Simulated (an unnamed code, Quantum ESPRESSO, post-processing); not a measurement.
# 1T-SrClBr, 1 layer against a metal electrode, part 3 of 4

How does the Fermi level of 1T-SrClBr, 1 layer move as charge is added against a counter-electrode?

Quantum ESPRESSO 7.5; plane-wave DFT, PBE, GBRV ultrasoft pseudopotentials; geometry by the unnamed code with PAW datasets.

So far: The starting structure; Geometry from the unnamed code; Self-consistent run: charge -0.0444 e a cell; Ground state: charge -0.0222 e.

### 5. Ground state

Input file q2.in:

```
&control
  prefix = 'q2'
  outdir = './out'
  pseudo_dir = './pseudo'
  calculation = 'scf'
  tprnfor = .true.
/
&system
  ibrav = 0
  nat = 3
  ntyp = 3
  ecutwfc = 40
  ecutrho = 200
  occupations = 'smearing'
  smearing = 'fd'
  degauss = 0.004
  assume_isolated = 'esm'
  esm_bc = 'bc3'
  tot_charge = 0.0
/
&electrons
  conv_thr = 1e-08
  mixing_beta = 0.4
  electron_maxstep = 120
  mixing_mode = 'local-TF'
  startingpot = 'file'
/
ATOMIC_SPECIES
  Br  79.9040  br_pbe_v1.4.uspp.F.UPF
  Sr  87.6200  sr_pbe_v1.uspp.F.UPF
  Cl  35.4500  cl_pbe_v1.4.uspp.F.UPF
CELL_PARAMETERS angstrom
  4.51668594109104 -0.00000000000000 0.00000000000000
  -2.25834297054552 3.91156476590087 0.00000000000000
  0.00000000000000 0.00000000000000 19.57012226010000
ATOMIC_POSITIONS crystal
  Br  0.666666666667 0.333333333333 0.026306334614
  Sr  -0.000000000000 0.000000000000 0.108905622455
  Cl  0.333333333333 0.666666666667 0.178086869825
K_POINTS automatic
  24 24 1 0 0 0
```

Command:

```sh
cp -r out/q1.save out/q2.save
OMP_NUM_THREADS=1 mpirun -n 4 pw.x -nk 4 -in q2.in > q2.out
```

What it wrote:

```text
[banner, memory and clock lines left out]
Program PWSCF v.7.5 starts
[...]
Message from routine setup:
[...]
number of electrons       =        24.00
     number of Kohn-Sham states=           16
     kinetic-energy cutoff     =      40.0000  Ry
     charge density cutoff     =     200.0000  Ry
[...]
number of k points=    61  Fermi-Dirac smearing, width (Ry)=  0.0040
[...]
Dense  grid:   111377 G-vectors     FFT dimensions: (  40,  40, 180)
[...]
The initial density is read from file :
[...]
negative rho (up, down):  8.162E-02 0.000E+00
     Starting wfcs are   21 randomized atomic wfcs
[...]
negative rho (up, down):  8.173E-02 0.000E+00
[...]
estimated scf accuracy    <       0.00128046 Ry
[...]
negative rho (up, down):  8.198E-02 0.000E+00
[...]
estimated scf accuracy    <       0.00094976 Ry
[...]
negative rho (up, down):  8.189E-02 0.000E+00
[...]
estimated scf accuracy    <       0.00035107 Ry
[...]
negative rho (up, down):  8.159E-02 0.000E+00
[...]
estimated scf accuracy    <       0.00016823 Ry
[...]
negative rho (up, down):  8.156E-02 0.000E+00
[...]
estimated scf accuracy    <       0.00004654 Ry
[...]
negative rho (up, down):  8.168E-02 0.000E+00
[...]
estimated scf accuracy    <       0.00002075 Ry
[...]
negative rho (up, down):  8.173E-02 0.000E+00
[...]
estimated scf accuracy    <       0.00001299 Ry
[...]
negative rho (up, down):  8.171E-02 0.000E+00
[...]
estimated scf accuracy    <       0.00001221 Ry
[...]
negative rho (up, down):  8.169E-02 0.000E+00
[...]
estimated scf accuracy    <       0.00000479 Ry
[...]
negative rho (up, down):  8.167E-02 0.000E+00
[...]
estimated scf accuracy    <       0.00001095 Ry
[...]
negative rho (up, down):  8.172E-02 0.000E+00
[...]
estimated scf accuracy    <       0.00000529 Ry
[...]
negative rho (up, down):  8.174E-02 0.000E+00
[...]
estimated scf accuracy    <       0.00000245 Ry
[...]
negative rho (up, down):  8.173E-02 0.000E+00
[...]
estimated scf accuracy    <       0.00000156 Ry
[...]
negative rho (up, down):  8.173E-02 0.000E+00
[...]
estimated scf accuracy    <       0.00000128 Ry
[...]
negative rho (up, down):  8.173E-02 0.000E+00
[...]
estimated scf accuracy    <       0.00000155 Ry
[...]
negative rho (up, down):  8.170E-02 0.000E+00
[...]
estimated scf accuracy    <       0.00000230 Ry
[...]
negative rho (up, down):  8.170E-02 0.000E+00
[...]
estimated scf accuracy    <       0.00000350 Ry
[...]
negative rho (up, down):  8.171E-02 0.000E+00
[...]
estimated scf accuracy    <       0.00000265 Ry
[...]
negative rho (up, down):  8.171E-02 0.000E+00
[...]
estimated scf accuracy    <       0.00000164 Ry
[...]
negative rho (up, down):  8.169E-02 0.000E+00
[...]
estimated scf accuracy    <       0.00000125 Ry
[...]
negative rho (up, down):  8.169E-02 0.000E+00
[...]
estimated scf accuracy    <       0.00000004 Ry
[...]
negative rho (up, down):  8.169E-02 0.000E+00
[...]
estimated scf accuracy    <       0.00000043 Ry
[...]
negative rho (up, down):  8.169E-02 0.000E+00
[...]
estimated scf accuracy    <       0.00000014 Ry
[...]
negative rho (up, down):  8.169E-02 0.000E+00
[...]
estimated scf accuracy    <       0.00000001 Ry
[...]
negative rho (up, down):  8.169E-02 0.000E+00
[...]
the Fermi energy is    -3.8416 ev
!    total energy              =    -150.78878633 Ry
     estimated scf accuracy    <          7.3E-09 Ry
     smearing contrib. (-TS)   =      -0.00000000 Ry
     internal energy E=F+TS    =    -150.78878633 Ry
[...]
one-electron contribution =   -3066.86069442 Ry
     hartree contribution      =    1532.98003848 Ry
     xc contribution           =     -53.93600622 Ry
     ewald contribution        =    1437.02787583 Ry
     convergence has been achieved in  25 iterations
     negative rho (up, down):  8.169E-02 0.000E+00
[...]
Total force =     0.000288     Total SCF correction =     0.000274
[...]
```

This step gave:

* Fermi energy: -3.842 eV
* vacuum line at the lower end of the cell, over the Fermi level: 4.254 eV
* slope of the potential above: -1.81e-5 eV/Å
* vacuum line at the upper end of the cell, over the Fermi level: 3.842 eV

The run needed 25 iterations to bring the estimated error under 1e-08 Ry.

The electrode's potential over the Fermi level goes from 0.948 to 3.842 eV, the far face's from 2.626 to 4.254 eV. The neutral sheet has a gap, in which the smearing places the Fermi level.

### 6. Ground state: charge 0.0222 e

q3.in is the input of step 5 with these lines changed:

```diff
@@ -1,3 +1,3 @@
 &control
-  prefix = 'q2'
+  prefix = 'q3'
   outdir = './out'
@@ -18,3 +18,3 @@
   esm_bc = 'bc3'
-  tot_charge = 0.0
+  tot_charge = 0.0222
 /
```

Command:

```sh
cp -r out/q2.save out/q3.save
OMP_NUM_THREADS=1 mpirun -n 4 pw.x -nk 4 -in q3.in > q3.out
```

What it wrote:

```text
[banner, memory and clock lines left out]
Program PWSCF v.7.5 starts
[...]
Message from routine setup:
[...]
number of electrons       =        23.98
     number of Kohn-Sham states=           16
     kinetic-energy cutoff     =      40.0000  Ry
     charge density cutoff     =     200.0000  Ry
[...]
number of k points=    61  Fermi-Dirac smearing, width (Ry)=  0.0040
[...]
Dense  grid:   111377 G-vectors     FFT dimensions: (  40,  40, 180)
[...]
The initial density is read from file :
[...]
negative rho (up, down):  8.162E-02 0.000E+00
     Starting wfcs are   21 randomized atomic wfcs
[...]
negative rho (up, down):  8.173E-02 0.000E+00
[...]
estimated scf accuracy    <       0.00086707 Ry
[...]
negative rho (up, down):  8.183E-02 0.000E+00
[...]
estimated scf accuracy    <       0.00063779 Ry
[...]
negative rho (up, down):  8.199E-02 0.000E+00
[...]
estimated scf accuracy    <       0.00040331 Ry
[...]
negative rho (up, down):  8.189E-02 0.000E+00
[...]
estimated scf accuracy    <       0.00020620 Ry
[...]
negative rho (up, down):  8.153E-02 0.000E+00
[...]
estimated scf accuracy    <       0.00011433 Ry
[...]
negative rho (up, down):  8.157E-02 0.000E+00
[...]
estimated scf accuracy    <       0.00032718 Ry
[...]
negative rho (up, down):  8.164E-02 0.000E+00
[...]
estimated scf accuracy    <       0.00023558 Ry
[...]
negative rho (up, down):  8.165E-02 0.000E+00
[...]
estimated scf accuracy    <       0.00002951 Ry
[...]
negative rho (up, down):  8.164E-02 0.000E+00
[...]
estimated scf accuracy    <       0.00002215 Ry
[...]
negative rho (up, down):  8.166E-02 0.000E+00
[...]
estimated scf accuracy    <       0.00002901 Ry
[...]
negative rho (up, down):  8.167E-02 0.000E+00
[...]
estimated scf accuracy    <       0.00001565 Ry
[...]
negative rho (up, down):  8.167E-02 0.000E+00
[...]
estimated scf accuracy    <       0.00000072 Ry
[...]
negative rho (up, down):  8.168E-02 0.000E+00
[...]
estimated scf accuracy    <       0.00000042 Ry
[...]
negative rho (up, down):  8.169E-02 0.000E+00
[...]
estimated scf accuracy    <       0.00000035 Ry
[...]
negative rho (up, down):  8.172E-02 0.000E+00
[...]
estimated scf accuracy    <       0.00000037 Ry
[...]
negative rho (up, down):  8.170E-02 0.000E+00
[...]
estimated scf accuracy    <       0.00000022 Ry
[...]
negative rho (up, down):  8.170E-02 0.000E+00
[...]
estimated scf accuracy    <       0.00000008 Ry
[...]
negative rho (up, down):  8.170E-02 0.000E+00
[...]
estimated scf accuracy    <       0.00000003 Ry
[...]
negative rho (up, down):  8.170E-02 0.000E+00
[...]
estimated scf accuracy    <       0.00000005 Ry
[...]
negative rho (up, down):  8.171E-02 0.000E+00
[...]
the Fermi energy is    -8.5981 ev
!    total energy              =    -150.77595884 Ry
     estimated scf accuracy    <          6.8E-09 Ry
     smearing contrib. (-TS)   =      -0.00047203 Ry
     internal energy E=F+TS    =    -150.77548681 Ry
[...]
one-electron contribution =   -3064.50903831 Ry
     hartree contribution      =    1530.62819261 Ry
     xc contribution           =     -53.92251693 Ry
     ewald contribution        =    1437.02787583 Ry
     convergence has been achieved in  20 iterations
     negative rho (up, down):  8.171E-02 0.000E+00
[...]
Total force =     0.005028     Total SCF correction =     0.000219
[...]
```

Numbers from this step:

```
Fermi energy                                                   : -8.598 eV
vacuum line at the lower end of the cell, over the Fermi level : 7.601 eV
slope of the potential above                                   : 0.2273 eV/Å
vacuum line at the upper end of the cell, over the Fermi level : 8.598 eV
```

The electrode's potential over the Fermi level goes from 3.842 to 8.598 eV, the far face's from 4.254 to 7.601 eV. The neutral sheet has a gap, in which the smearing places the Fermi level.

### 7. Ground state: charge 0.0444 e

q4.in is the input of step 6 with these lines changed:

```diff
@@ -1,3 +1,3 @@
 &control
-  prefix = 'q3'
+  prefix = 'q4'
   outdir = './out'
@@ -18,3 +18,3 @@
   esm_bc = 'bc3'
-  tot_charge = 0.0222
+  tot_charge = 0.0444
 /
```

Command:

```sh
cp -r out/q3.save out/q4.save
OMP_NUM_THREADS=1 mpirun -n 4 pw.x -nk 4 -in q4.in > q4.out
```

What it wrote:

```text
[banner, memory and clock lines left out]
Program PWSCF v.7.5 starts
[...]
Message from routine setup:
[...]
number of electrons       =        23.96
     number of Kohn-Sham states=           16
     kinetic-energy cutoff     =      40.0000  Ry
     charge density cutoff     =     200.0000  Ry
[...]
number of k points=    61  Fermi-Dirac smearing, width (Ry)=  0.0040
[...]
Dense  grid:   111377 G-vectors     FFT dimensions: (  40,  40, 180)
[...]
The initial density is read from file :
[...]
negative rho (up, down):  8.163E-02 0.000E+00
     Starting wfcs are   21 randomized atomic wfcs
[...]
negative rho (up, down):  8.174E-02 0.000E+00
[...]
estimated scf accuracy    <       0.00102586 Ry
[...]
negative rho (up, down):  8.188E-02 0.000E+00
[...]
estimated scf accuracy    <       0.00075140 Ry
[...]
negative rho (up, down):  8.208E-02 0.000E+00
[...]
estimated scf accuracy    <       0.00042981 Ry
[...]
negative rho (up, down):  8.196E-02 0.000E+00
[...]
estimated scf accuracy    <       0.00019397 Ry
[...]
negative rho (up, down):  8.151E-02 0.000E+00
[...]
estimated scf accuracy    <       0.00010905 Ry
[...]
negative rho (up, down):  8.156E-02 0.000E+00
[...]
estimated scf accuracy    <       0.00021656 Ry
[...]
negative rho (up, down):  8.168E-02 0.000E+00
[...]
estimated scf accuracy    <       0.00013273 Ry
[...]
negative rho (up, down):  8.169E-02 0.000E+00
[...]
estimated scf accuracy    <       0.00001574 Ry
[...]
negative rho (up, down):  8.169E-02 0.000E+00
[...]
estimated scf accuracy    <       0.00000490 Ry
[...]
negative rho (up, down):  8.170E-02 0.000E+00
[...]
estimated scf accuracy    <       0.00000497 Ry
[...]
negative rho (up, down):  8.166E-02 0.000E+00
[...]
estimated scf accuracy    <       0.00000601 Ry
[...]
negative rho (up, down):  8.166E-02 0.000E+00
[...]
estimated scf accuracy    <       0.00000394 Ry
[...]
negative rho (up, down):  8.168E-02 0.000E+00
[...]
estimated scf accuracy    <       0.00000555 Ry
[...]
negative rho (up, down):  8.172E-02 0.000E+00
[...]
estimated scf accuracy    <       0.00000286 Ry
[...]
negative rho (up, down):  8.171E-02 0.000E+00
[...]
estimated scf accuracy    <       0.00000584 Ry
[...]
negative rho (up, down):  8.171E-02 0.000E+00
[...]
estimated scf accuracy    <       0.00000565 Ry
[...]
negative rho (up, down):  8.172E-02 0.000E+00
[...]
estimated scf accuracy    <       0.00000512 Ry
[...]
negative rho (up, down):  8.175E-02 0.000E+00
[...]
estimated scf accuracy    <       0.00000627 Ry
[...]
negative rho (up, down):  8.174E-02 0.000E+00
[...]
estimated scf accuracy    <       0.00000355 Ry
[...]
negative rho (up, down):  8.174E-02 0.000E+00
[...]
estimated scf accuracy    <       0.00000089 Ry
[...]
negative rho (up, down):  8.173E-02 0.000E+00
[...]
estimated scf accuracy    <       0.00000058 Ry
[...]
negative rho (up, down):  8.174E-02 0.000E+00
[...]
estimated scf accuracy    <       0.00000045 Ry
[...]
negative rho (up, down):  8.173E-02 0.000E+00
[...]
estimated scf accuracy    <       0.00000004 Ry
[...]
negative rho (up, down):  8.173E-02 0.000E+00
[...]
estimated scf accuracy    <       0.00000021 Ry
[...]
negative rho (up, down):  8.173E-02 0.000E+00
[...]
the Fermi energy is    -9.9861 ev
!    total energy              =    -150.76079112 Ry
     estimated scf accuracy    <          2.8E-09 Ry
     smearing contrib. (-TS)   =      -0.00080050 Ry
     internal energy E=F+TS    =    -150.75999062 Ry
[...]
one-electron contribution =   -3062.16920275 Ry
     hartree contribution      =    1528.29004491 Ry
     xc contribution           =     -53.90870861 Ry
     ewald contribution        =    1437.02787583 Ry
     convergence has been achieved in  25 iterations
     negative rho (up, down):  8.173E-02 0.000E+00
[...]
Total force =     0.009634     Total SCF correction =     0.000126
[...]
```

This step gave:

| Item | Value |
| --- | --- |
| Fermi energy | -9.986 eV |
| vacuum line at the lower end of the cell, over the Fermi level | 7.596 eV |
| slope of the potential above | 0.4547 eV/Å |
| vacuum line at the upper end of the cell, over the Fermi level | 9.986 eV |

The electrode's potential over the Fermi level goes from 8.598 to 9.986 eV, the far face's from 7.601 to 7.596 eV.

### 8. Self-consistent run: charge 0.0888 e

q5.in is the input of step 7 with these lines changed:

```diff
@@ -1,3 +1,3 @@
 &control
-  prefix = 'q4'
+  prefix = 'q5'
   outdir = './out'
@@ -18,3 +18,3 @@
   esm_bc = 'bc3'
-  tot_charge = 0.0444
+  tot_charge = 0.0888
 /
```

Command:

```sh
cp -r out/q4.save out/q5.save
OMP_NUM_THREADS=1 mpirun -n 4 pw.x -nk 4 -in q5.in > q5.out
```

What it wrote:

```text
[banner, memory and clock lines left out]
Program PWSCF v.7.5 starts
[...]
Message from routine setup:
[...]
number of electrons       =        23.91
     number of Kohn-Sham states=           16
     kinetic-energy cutoff     =      40.0000  Ry
     charge density cutoff     =     200.0000  Ry
[...]
number of k points=    61  Fermi-Dirac smearing, width (Ry)=  0.0040
[...]
Dense  grid:   111377 G-vectors     FFT dimensions: (  40,  40, 180)
[...]
The initial density is read from file :
[...]
negative rho (up, down):  8.157E-02 0.000E+00
     Starting wfcs are   21 randomized atomic wfcs
[...]
negative rho (up, down):  8.174E-02 0.000E+00
[...]
estimated scf accuracy    <       0.00538381 Ry
[...]
negative rho (up, down):  8.277E-02 0.000E+00
[...]
estimated scf accuracy    <       0.00403274 Ry
[...]
negative rho (up, down):  8.236E-02 0.000E+00
[...]
estimated scf accuracy    <       0.00064808 Ry
[...]
negative rho (up, down):  8.201E-02 0.000E+00
[...]
estimated scf accuracy    <       0.00035638 Ry
[...]
negative rho (up, down):  8.184E-02 0.000E+00
[...]
estimated scf accuracy    <       0.00012618 Ry
[...]
negative rho (up, down):  8.175E-02 0.000E+00
[...]
estimated scf accuracy    <       0.00008821 Ry
[...]
negative rho (up, down):  8.171E-02 0.000E+00
[...]
estimated scf accuracy    <       0.00003140 Ry
[...]
negative rho (up, down):  8.171E-02 0.000E+00
[...]
estimated scf accuracy    <       0.00001804 Ry
[...]
negative rho (up, down):  8.178E-02 0.000E+00
[...]
estimated scf accuracy    <       0.00001245 Ry
[...]
negative rho (up, down):  8.175E-02 0.000E+00
[...]
estimated scf accuracy    <       0.00001871 Ry
[...]
negative rho (up, down):  8.192E-02 0.000E+00
[...]
estimated scf accuracy    <       0.00001310 Ry
[...]
negative rho (up, down):  8.186E-02 0.000E+00
[...]
estimated scf accuracy    <       0.00000217 Ry
[...]
negative rho (up, down):  8.182E-02 0.000E+00
[...]
estimated scf accuracy    <       0.00000024 Ry
[...]
negative rho (up, down):  8.181E-02 0.000E+00
[...]
estimated scf accuracy    <       0.00000034 Ry
[...]
negative rho (up, down):  8.173E-02 0.000E+00
[...]
estimated scf accuracy    <       0.00000031 Ry
[...]
negative rho (up, down):  8.175E-02 0.000E+00
[...]
estimated scf accuracy    <       0.00000006 Ry
[...]
negative rho (up, down):  8.174E-02 0.000E+00
[...]
estimated scf accuracy    <       0.00000007 Ry
[...]
negative rho (up, down):  8.175E-02 0.000E+00
[...]
estimated scf accuracy    <       0.00000003 Ry
[...]
negative rho (up, down):  8.176E-02 0.000E+00
[...]
estimated scf accuracy    <       0.00000006 Ry
[...]
negative rho (up, down):  8.176E-02 0.000E+00
[...]
the Fermi energy is   -12.6877 ev
!    total energy              =    -150.72377697 Ry
     estimated scf accuracy    <          6.6E-09 Ry
     smearing contrib. (-TS)   =      -0.00129760 Ry
     internal energy E=F+TS    =    -150.72247937 Ry
[...]
one-electron contribution =   -3057.51389883 Ry
     hartree contribution      =    1523.64391495 Ry
     xc contribution           =     -53.88037132 Ry
     ewald contribution        =    1437.02787583 Ry
     convergence has been achieved in  20 iterations
     negative rho (up, down):  8.176E-02 0.000E+00
[...]
Total force =     0.017095     Total SCF correction =     0.000259
[...]
```

Numbers from this step:

| Item | Value |
| --- | --- |
| Fermi energy | -12.69 eV |
| vacuum line at the lower end of the cell, over the Fermi level | 7.550 eV |
| slope of the potential above | 0.9094 eV/Å |
| vacuum line at the upper end of the cell, over the Fermi level | 12.69 eV |

The electrode's potential over the Fermi level goes from 9.986 to 12.687 eV, the far face's from 7.596 to 7.550 eV.

Gauss's law asks for a slope of 180.95 q/A = 0.910 eV/Å in the gap; the run gives 0.909.

Each curve counts from the Fermi level of its own run.

The potential energy (potential at -0.0222 e) oscillates, so the rows of the table below give means over windows of 2.5 Å about each position, cut where the curve ends. Its maxima inside the range that stand out by 2 % of the span (Å: eV): 0.4: 3.30, 2.9: -6.69, 5.3: 1.86. Its minima: 0.0: -1.78, 2.2: -14.6, 3.5: -9.91.

The runs together. The potential energy by z; means over each step:

```csv
z (Å),potential at -0.0222 e (eV),potential at 0 e (eV),potential at 0.0222 e (eV),potential at 0.0444 e (eV),potential at 0.0888 e (eV)
-7.5,2.63,4.25,7.60,7.60,7.55
-5.0,2.63,4.25,7.60,7.60,7.55
-2.5,2.61,4.24,7.58,7.58,7.53
0.0,0.320,1.96,5.32,5.32,5.29
2.5,-9.59,-7.90,-4.46,-4.38,-4.29
5.0,0.631,2.51,6.21,6.54,7.12
7.5,1.46,3.84,8.08,8.95,10.6
```

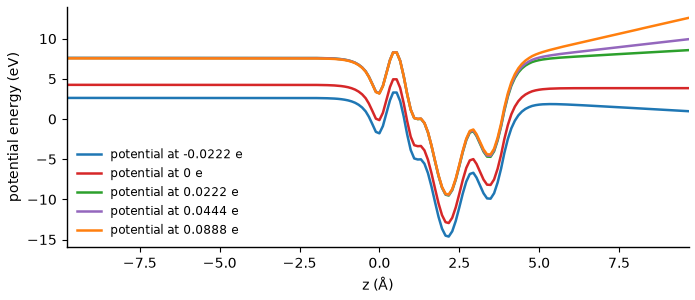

Potential energy, plotted against z.

### 9. Potential against charge, and the capacitance

The electrode's potential less the Fermi level by charge of the slab:

```csv
charge of the slab (1e13 e/cm²),electrode's potential less the Fermi level (eV)
-1.26,0.948
0.00,3.84
1.26,8.60
2.51,9.99
5.03,12.7
```

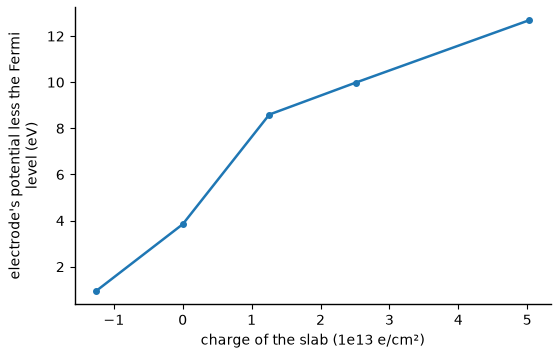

Electrode's potential less the Fermi level against charge of the slab.

Slopes between neighbouring charges; a slope that includes zero charge spans the gap. Differential capacitance against charge of the slab:

```csv
charge of the slab (1e13 e/cm²),differential capacitance (μF/cm²)
-0.63,0.696
0.63,0.423
1.88,1.45
3.77,1.49
```

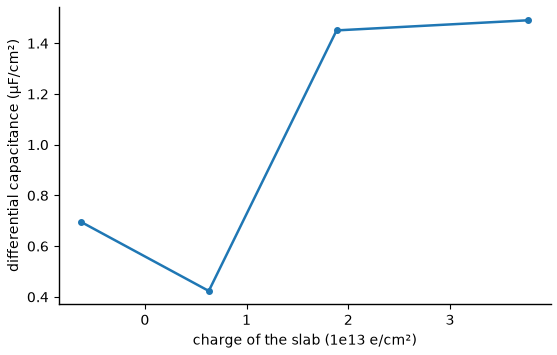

Differential capacitance, plotted against charge of the slab.

(Continued in part 4 of 4.)

[Logs are printed without paths, hosts, clocks, repeated set-up lines and the standing remarks that a program may print on its own settings, such as how far it seeks lower states.]

[Hosts, paths, dates, database ids (printed as entryN), source tags and the programs' standing remarks are cut or masked in the printed files.]

[Maps of the electrostatic potential energy from the unnamed code leave out the sawtooth potential of an applied field or a dipole correction, so their vacuum need not be flat; planar profiles and work functions include it.]
